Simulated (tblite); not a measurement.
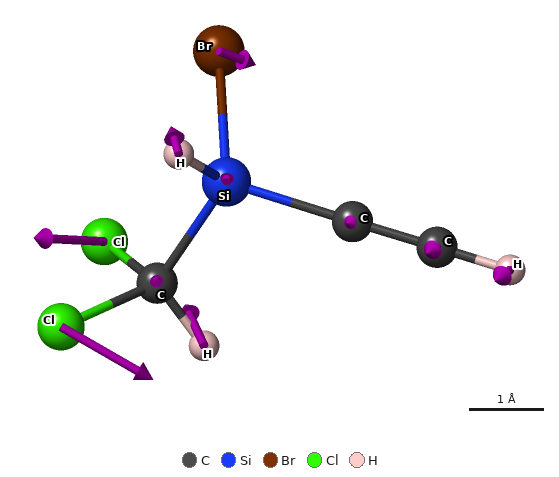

A relaxation of C3H3BrCl2Si. The starting structure is drawn; purple arrows show the displacements, at their true length. The two geometries are superimposed by the best rigid fit.

Style: ball-and-stick. Shown at a tilt.

Method: tblite 0.8.0, GFN2-xTB geometry optimisation, gas phase. 

Which element moves most?

Answer. Chlorine: up to 1.46 Å, against 1.06 Å for hydrogen.

What did the optimiser do to the structure, and how much energy did it gain?

Answer. The energy falls by 0.260 eV in 105 geometry steps. The largest moves after the best rigid fit, 1.46 Å, are those of Cl atoms. Largest moves by element: Cl 1.46 Å, H 1.06 Å, Br 0.66 Å, C 0.35 Å, Si 0.18 Å. Some distances before and after: Br–Cl 3.188 → 3.877 Å, C–Si 1.854 → 1.919 Å, Br–Si 2.252 → 2.215 Å, H–Si 1.483 → 1.450 Å. Among the angles between lasting bonds that change: C–Si–H 111.9° → 115.6°, C–Si–Br 111.3° → 108.0°, Si–C–Cl 112.3° → 109.4°. Among other motions, groups turn about C–Si by about 70°. Cost: 0.89 s on 1 thread of Arm Neoverse V1 (shared host).
